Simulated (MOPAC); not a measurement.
## Run report: CH5AlF2Si (charge +1), geometry relaxation (part 1 of 2)

System: CH5AlF2Si, charge +1, multiplicity 2.
Method: MNDOD, unrestricted (MOPAC 23.2.5).

The geometry was optimised with MNDOD.

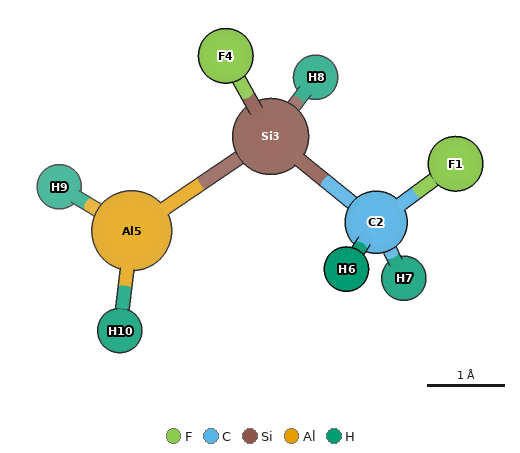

Figure 1. The structure as given in the input (ball-and-stick view, seen at a tilt; atoms are numbered from 1 in the order of the input). Sticks mark near contacts. Bond lengths as drawn: Al–H 1.44 to 1.45 Å, Al–Si 2.29 Å, C–F 1.36 Å, C–H 1.13 Å, C–Si 1.94 Å, F–Si 1.70 Å and H–Si 1.43 Å.

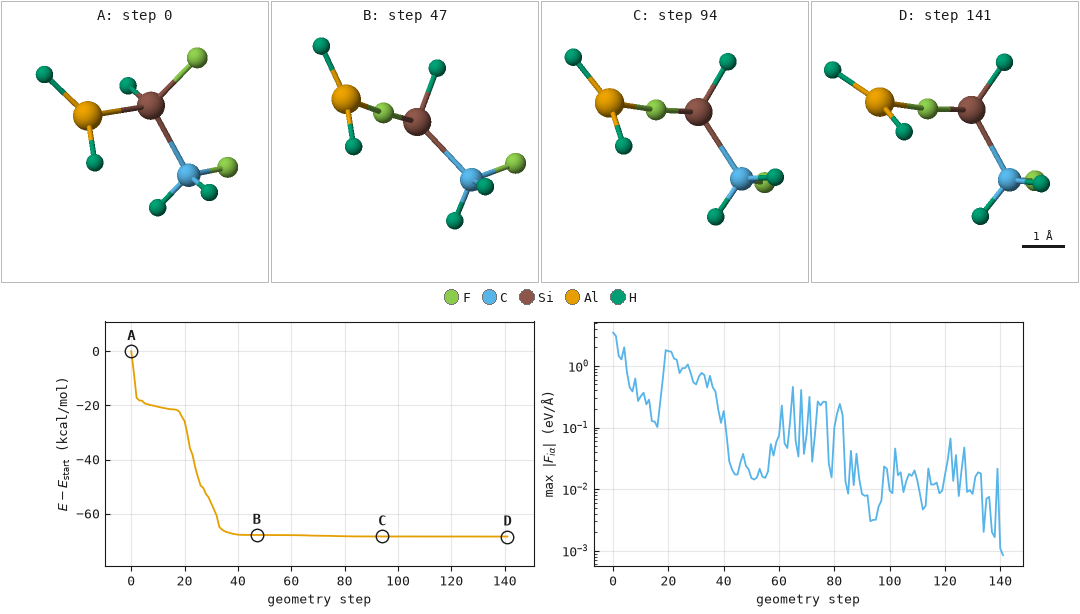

Figure 2. Frames of the relaxation (ball-and-stick view, seen at a tilt) above the curves, on which the letters mark them (steps are counted from 0).

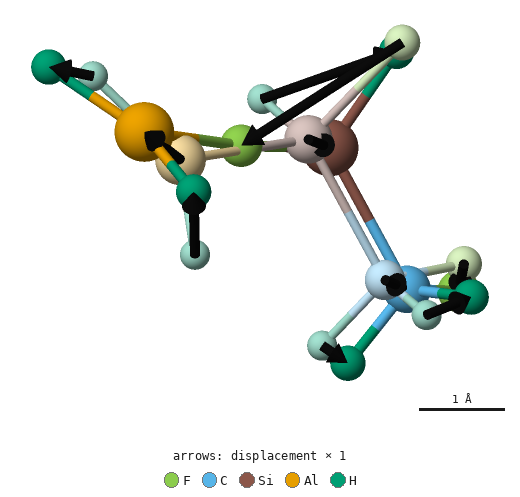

Figure 3. Start (faint) and end (solid) with the displacements as black arrows, at true length (ball-and-stick view, seen at a tilt). The two geometries are laid on each other by the best rigid fit. Over 141 geometry steps the energy falls by 68.4 kcal/mol. The largest force component goes from 3.5 to 0.00085 eV/Å. F4 moves most after the best rigid fit: 2.28 Å. By element the largest moves are F 2.28 Å, H 1.81 Å, Al 0.81 Å, Si 0.81 Å, C 0.50 Å. Among the contacts that change: Si3–Al5 2.294 → 3.785 Å, F4–Al5 3.183 → 1.949 Å, Si3–F4 1.699 → 1.838 Å, Al5–H10 1.448 → 1.410 Å. New bonds form: F4–Al5 (3.18 → 1.95 Å). Bonds break: Si3–Al5 (2.29 → 3.79 Å). Among the angles that change: H9–Al5–H10 123.5° → 141.9°, C2–Si3–H8 107.6° → 116.6°, F4–Si3–H8 108.4° → 101.8°. (Atoms are counted from 1 in the order of the input.)

The input that produced these results follows, with the program's output.

### The input (ch5alf2si.mop)
```
MNDOD GNORM=0.05 CYCLES=300 CHARGE=1 DISP UHF AUX(PRECISION=9) THREADS=1
job CH5AlF2Si

F -0.966885 1 -2.480807 1 0.400779 1
C -0.634094 1 -1.213237 1 0.771890 1
Si -0.003600 1 -0.220937 1 -0.766352 1
F 1.392236 1 -0.956671 1 -1.397020 1
Al 0.667658 1 1.891264 1 -0.174262 1
H 0.148225 1 -1.250907 1 1.586426 1
H -1.536429 1 -0.701076 1 1.220737 1
H -1.028033 1 -0.268143 1 -1.760945 1
H 0.789888 1 2.900766 1 -1.200504 1
H 0.996162 1 2.123094 1 1.216544 1
```

Command:
```bash
mopac ch5alf2si.mop
```

### What the program printed
```
MOPAC v23.2.5
MNDOD CALCULATION RESULTS

 *  MNDOD      - The MNDOD Hamiltonian to be used
 *  UHF        - UNRESTRICTED HARTREE-FOCK CALCULATION
 *
 *
 *
 *                 CHARGE ON SYSTEM = +1
 *
 *
 *
 *  THREADS=1  - MULTI-THREADING NOT USED
 *  CYCLES=    - DO A MAXIMUM OF 300 STEPS
 *  GNORM      - EXIT WHEN GRADIENT NORM DROPS BELOW 0.050
 *  AUX        - OUTPUT AUXILIARY INFORMATION
 *  DISP       - PRINT DISPERSION AND HYDROGEN BOND ENERGIES
MNDOD GNORM=0.05 CYCLES=300 CHARGE=1 DISP UHF AUX(PRECISION=9) THREADS=1
 job CH5AlF2Si

   ATOM   CHEMICAL          X               Y               Z
  NUMBER   SYMBOL      (ANGSTROMS)     (ANGSTROMS)     (ANGSTROMS)

     1       F         -0.96688500  *  -2.48080700  *   0.40077900  *
     2       C         -0.63409400  *  -1.21323700  *   0.77189000  *
     3      Si         -0.00360000  *  -0.22093700  *  -0.76635200  *
     4       F          1.39223600  *  -0.95667100  *  -1.39702000  *
     5      Al          0.66765800  *   1.89126400  *  -0.17426200  *
     6       H          0.14822500  *  -1.25090700  *   1.58642600  *
     7       H         -1.53642900  *  -0.70107600  *   1.22073700  *
     8       H         -1.02803300  *  -0.26814300  *  -1.76094500  *
     9       H          0.78988800  *   2.90076600  *  -1.20050400  *
    10       H          0.99616200  *   2.12309400  *   1.21654400  *

          CARTESIAN COORDINATES

    NO.       ATOM           X           Y           Z

     1         F         -0.9669     -2.4808      0.4008
     2         C         -0.6341     -1.2132      0.7719
     3        Si         -0.0036     -0.2209     -0.7664
     4         F          1.3922     -0.9567     -1.3970
     5        Al          0.6677      1.8913     -0.1743
     6         H          0.1482     -1.2509      1.5864
     7         H         -1.5364     -0.7011      1.2207
     8         H         -1.0280     -0.2681     -1.7609
     9         H          0.7899      2.9008     -1.2005
    10         H          0.9962      2.1231      1.2165

           Empirical Formula: C H5 F2 Si Al  =    10 atoms

      MOLECULAR POINT GROUP   :   C1

          UHF CALCULATION, NO. OF ALPHA ELECTRONS =   15
                           NO. OF BETA  ELECTRONS =   14

          Geometry optimization using EF

          DIAGONAL MATRIX USED AS START HESSIAN

 CYCLE:     1 TIME:   0.016 TIME LEFT:  2.00D  GRAD.:   134.421 HEAT:  112.2182
 CYCLE:     2 TIME:   0.008 TIME LEFT:  2.00D  GRAD.:   141.056 HEAT:  104.0324
 CYCLE:     3 TIME:   0.008 TIME LEFT:  2.00D  GRAD.:    56.567 HEAT:  94.99632
 CYCLE:     4 TIME:   0.008 TIME LEFT:  2.00D  GRAD.:    59.712 HEAT:  94.01990
 CYCLE:     5 TIME:   0.008 TIME LEFT:  2.00D  GRAD.:    80.628 HEAT:  93.95693
 CYCLE:     6 TIME:   0.016 TIME LEFT:  2.00D  GRAD.:    39.594 HEAT:  92.98538
 CYCLE:     7 TIME:   0.000 TIME LEFT:  2.00D  GRAD.:    26.106 HEAT:  92.64543
 CYCLE:     8 TIME:   0.008 TIME LEFT:  2.00D  GRAD.:    20.291 HEAT:  92.34211
 CYCLE:     9 TIME:   0.008 TIME LEFT:  2.00D  GRAD.:    23.880 HEAT:  92.16477
 CYCLE:    10 TIME:   0.008 TIME LEFT:  2.00D  GRAD.:    13.709 HEAT:  91.91753
[... 122 lines of further cycles ...]
 CYCLE:   133 TIME:   0.016 TIME LEFT:  2.00D  GRAD.:     0.850 HEAT:  43.77555
 CYCLE:   134 TIME:   0.008 TIME LEFT:  2.00D  GRAD.:     0.805 HEAT:  43.77550
 CYCLE:   135 TIME:   0.000 TIME LEFT:  2.00D  GRAD.:     0.103 HEAT:  43.77524
 CYCLE:   136 TIME:   0.008 TIME LEFT:  2.00D  GRAD.:     0.313 HEAT:  43.77524
 CYCLE:   137 TIME:   0.008 TIME LEFT:  2.00D  GRAD.:     0.332 HEAT:  43.77525
 CYCLE:   138 TIME:   0.008 TIME LEFT:  2.00D  GRAD.:     0.110 HEAT:  43.77525
 CYCLE:   139 TIME:   0.008 TIME LEFT:  2.00D  GRAD.:     0.085 HEAT:  43.77524
 CYCLE:   140 TIME:   0.008 TIME LEFT:  2.00D  GRAD.:     1.257 HEAT:  43.77588
 CYCLE:   141 TIME:   0.000 TIME LEFT:  2.00D  GRAD.:     0.051 HEAT:  43.77523
 CYCLE:   142 TIME:   0.008 TIME LEFT:  2.00D  GRAD.:     0.042 HEAT:  43.77523

     GRADIENT =  0.04153 IS LESS THAN CUTOFF =  0.05000

 -------------------------------------------------------------------------------
 MNDOD GNORM=0.05 CYCLES=300 CHARGE=1 DISP UHF AUX(PRECISION=9) THREADS=1
 job CH5AlF2Si

     GEOMETRY OPTIMISED USING EIGENVECTOR FOLLOWING (EF).
     SCF FIELD WAS ACHIEVED

                              MNDOD CALCULATION

          FINAL HEAT OF FORMATION =         43.77523 KCAL/MOL =     183.15555 KJ/MOL

          TOTAL ENERGY            =     -29685.62172 KCAL/MOL = ELECTRONIC ENERGY + CORE-CORE REPULSION
          ENERGY OF ATOMS         =      29729.39694 KCAL/MOL
                              SUM =         43.77523 KCAL/MOL
          DISPERSION ENERGY       =          0.00000 KCAL/MOL
                              SUM =         43.77523 KCAL/MOL = FINAL HEAT OF FORMATION

          TOTAL ENERGY            =      -1287.26515 EV
          ELECTRONIC ENERGY       =      -3189.05023 EV
          CORE-CORE REPULSION     =       1901.78508 EV
          COSMO AREA              =        156.71 SQUARE ANGSTROMS
          COSMO VOLUME            =        149.91 CUBIC ANGSTROMS

          GRADIENT NORM           =          0.04153          =       0.01313 PER ATOM
          IONIZATION POTENTIAL    =         14.118585 EV
          ALPHA SOMO LUMO (EV)    =        -14.119 -5.168
          BETA  SOMO LUMO (EV)    =        -16.271 -5.832
          NO. OF ALPHA ELECTRONS  =         15
          NO. OF BETA  ELECTRONS  =         14
          MOLECULAR WEIGHT        =        110.1143         POINT GROUP:  C1

          MOLECULAR DIMENSIONS (Angstroms)

            Atom       Atom       Distance
            H     9    F     1     6.82493
            H     8    H     7     3.58314
            H    10   Si     3     2.41216

          SCF CALCULATIONS        =        157

          WALL-CLOCK TIME         =      1.125 SECONDS
          COMPUTATION TIME        =      1.124 SECONDS

   ATOM   CHEMICAL          X               Y               Z
  NUMBER   SYMBOL      (ANGSTROMS)     (ANGSTROMS)     (ANGSTROMS)

     1       F         -1.54181511  *  -2.75374104  *   0.52457517  *
     2       C         -0.68035441  *  -1.72822035  *   0.77648524  *
     3      Si         -0.41698144  *  -0.91620881  *  -0.93434959  *
     4       F          0.54629595  *   0.62569765  *  -0.66119275  *
     5      Al          1.57605871  *   2.27429615  *  -0.51554568  *
     6       H          0.27817676  *  -2.12008140  *   1.22397645  *
     7       H         -1.12717554  *  -1.01871195  *   1.52978193  *
     8       H          0.40133429  *  -1.60783648  *  -1.83962081  *
     9       H          1.14977291  *   3.17944189  *  -1.50826096  *
    10       H          2.47834646  *   2.15202115  *   0.56099176  *

                             CARTESIAN COORDINATES

   1    F       -1.541815108    -2.753741045     0.524575167
   2    C       -0.680354410    -1.728220354     0.776485240
   3   Si       -0.416981443    -0.916208809    -0.934349591
   4    F        0.546295954     0.625697649    -0.661192752
   5   Al        1.576058711     2.274296154    -0.515545679
   6    H        0.278176757    -2.120081399     1.223976446
   7    H       -1.127175538    -1.018711946     1.529781935
   8    H        0.401334287    -1.607836479    -1.839620805
   9    H        1.149772912     3.179441894    -1.508260957
  10    H        2.478346462     2.152021148     0.560991758

           Empirical Formula: C H5 F2 Si Al  =    10 atoms

      MOLECULAR POINT GROUP   :   C1

          ALPHA EIGENVALUES
 -53.04262 -50.82039 -31.91108 -26.14525 -23.90333 -23.85816 -21.77818 -21.40155
 -21.30325 -20.05825 -19.50420 -17.48752 -17.22024 -16.59802 -14.11858  -5.16786
  -4.27307  -3.36635  -3.18493  -2.86177  -2.49805  -1.46117  -0.90733  -0.11159
   0.66052   7.21278   7.24059   7.51404   8.14644   8.38249   8.58671   8.85382
   9.21509   9.47487  11.28364

           BETA EIGENVALUES
 -52.95416 -50.79999 -31.77394 -25.95538 -23.84341 -23.78483 -21.50384 -21.36615
 -21.22202 -19.73185 -19.49807 -17.48494 -17.16785 -16.27106  -5.83163  -5.16416
  -3.98149  -3.15983  -2.86243  -2.72768  -1.82896  -1.45866  -0.80720  -0.05703
   0.70502   7.73836   7.89281   8.12809   8.31259   8.53177   8.75798   9.02663
   9.32916   9.68347  11.46903

              NET ATOMIC CHARGES AND DIPOLE CONTRIBUTIONS

  ATOM NO.   TYPE          CHARGE      No. of ELECS.   s-Pop       p-Pop       d-Pop
    1          F          -0.189949        7.1899     1.87058     5.31937
    2          C          -0.048713        4.0487     1.25695     2.79176
    3         Si           0.891908        3.1081     1.25628     1.56209     0.28973
    4          F          -0.196135        7.1961     1.74191     5.45422
    5         Al           1.059037        1.9410     0.83487     0.94688     0.15921
    6          H           0.068517        0.9315     0.93148
    7          H           0.061880        0.9381     0.93812
    8          H          -0.212351        1.2124     1.21235
    9          H          -0.216046        1.2160     1.21605
   10          H          -0.218147        1.2181     1.21815
 DIPOLE           X         Y         Z       TOTAL
 POINT-CHG.     2.537     6.145    -1.492     6.813
 HYBRID         0.445    -0.558     0.400     0.818
 SUM            2.981     5.587    -1.092     6.427

          ATOMIC ORBITAL ELECTRON POPULATIONS

     Atom    s        px        py        pz      x^2-y^2     xz        z^2       yz        xy
    1  F   1.87058   1.73511   1.64070   1.94356
    2  C   1.25695   0.88288   0.85801   1.05087
    3 Si   1.25628   0.53910   0.39564   0.62735   0.04768   0.04408   0.05512   0.06846   0.07438
    4  F   1.74191   1.83157   1.71547   1.90719
    5 Al   0.83487   0.24714   0.27943   0.42031   0.03584   0.02309   0.02056   0.03312   0.04660
    6  H   0.93148
    7  H   0.93812
    8  H   1.21235
    9  H   1.21605
   10  H   1.21815

                    (SZ)    =    0.500000
                    (S**2)  =    0.751078

          ATOMIC ORBITAL SPIN POPULATIONS

    Atom   Total    s     px     py     pz   x^2-y^2  xz     z^2    yz     xy
         Atomic
    1  F -0.0011 -0.000 -0.001 -0.002  0.002
    2  C  0.0714  0.010  0.000  0.015  0.046
    3 Si  0.8446  0.331  0.342  0.104  0.058  0.002  0.003  0.000  0.000  0.003
    4  F  0.0190  0.003  0.014  0.001  0.002
    5 Al  0.0009  0.000  0.000  0.001  0.000 -0.000 -0.000  0.000 -0.000  0.000
    6  H  0.0145  0.015
    7  H -0.0051 -0.005
    8  H  0.0553  0.055
    9  H -0.0001 -0.000
   10  H  0.0004  0.000

 *                    *
 * JOB ENDED NORMALLY *
 *                    *

 TOTAL JOB TIME:             1.13 SECONDS

 == MOPAC DONE ==
```

### Trajectory as extended XYZ (Å, eV, eV/Å), 21 of the 142 frames kept, from step=0 to step=141
```
10
Properties=species:S:1:pos:R:3:forces:R:3 step=0 energy=4.86624
F    -0.9669   -2.4808    0.4008    0.4381   1.1833  -0.3740
C    -0.6341   -1.2132    0.7719   -0.5260  -0.9445   1.6891
Si   -0.0036   -0.2209   -0.7664   -0.1146  -3.4764  -2.0240
F     1.3922   -0.9567   -1.3970   -0.5499   0.9214   0.4333
Al    0.6677    1.8913   -0.1743    0.9817   2.7133   0.9186
H     0.1482   -1.2509    1.5864    0.2161   0.0398  -0.0564
H    -1.5364   -0.7011    1.2207   -0.1176   0.1613  -0.1624
H    -1.0280   -0.2681   -1.7609    0.1349   0.6354  -0.0230
H     0.7899    2.9008   -1.2005   -0.2458  -0.5978  -0.3251
H     0.9962    2.1231    1.2165   -0.2168  -0.6358  -0.0760
10
Properties=species:S:1:pos:R:3:forces:R:3 step=7 energy=4.00433
F    -0.9765   -2.4812    0.4042    0.0331   0.2405   0.1345
C    -0.6421   -1.2174    0.8067   -0.2624  -0.1393   0.3852
Si   -0.0619   -0.4251   -0.8392    0.0034   0.1052   0.0957
F     1.4179   -0.9348   -1.4137    0.0601   0.1147   0.0191
Al    0.7289    2.1061   -0.1007    0.0994   0.0580  -0.2355
H     0.1561   -1.2538    1.6123   -0.1298   0.0218  -0.2259
H    -1.5454   -0.6891    1.2619    0.3406  -0.1941  -0.2412
H    -1.0385   -0.2021   -1.8242   -0.0156   0.0896  -0.0486
H     0.7675    2.8154   -1.3220   -0.0706  -0.1434   0.0109
H     0.9783    2.0206    1.2754   -0.0582  -0.1529   0.1059
10
Properties=species:S:1:pos:R:3:forces:R:3 step=14 energy=3.94136
F    -1.0064   -2.5363    0.4449   -0.0210  -0.0619  -0.0676
C    -0.6662   -1.2719    0.8009    0.0617   0.1267   0.0274
Si   -0.0953   -0.3843   -0.8035    0.0718  -0.0708   0.0366
F     1.4477   -0.7537   -1.3565   -0.0508   0.1183   0.0589
Al    0.7946    2.0521   -0.1737   -0.0131  -0.0869   0.0479
H     0.1607   -1.2833    1.5714   -0.0567  -0.0164   0.0128
H    -1.5505   -0.7278    1.2451   -0.0087  -0.0511   0.0507
H    -1.0233   -0.0876   -1.8162   -0.0787  -0.0405  -0.0690
H     0.7262    2.6758   -1.4299    0.0530   0.0477  -0.0031
H     0.9256    1.8190    1.2176    0.0425   0.0349  -0.0946
```
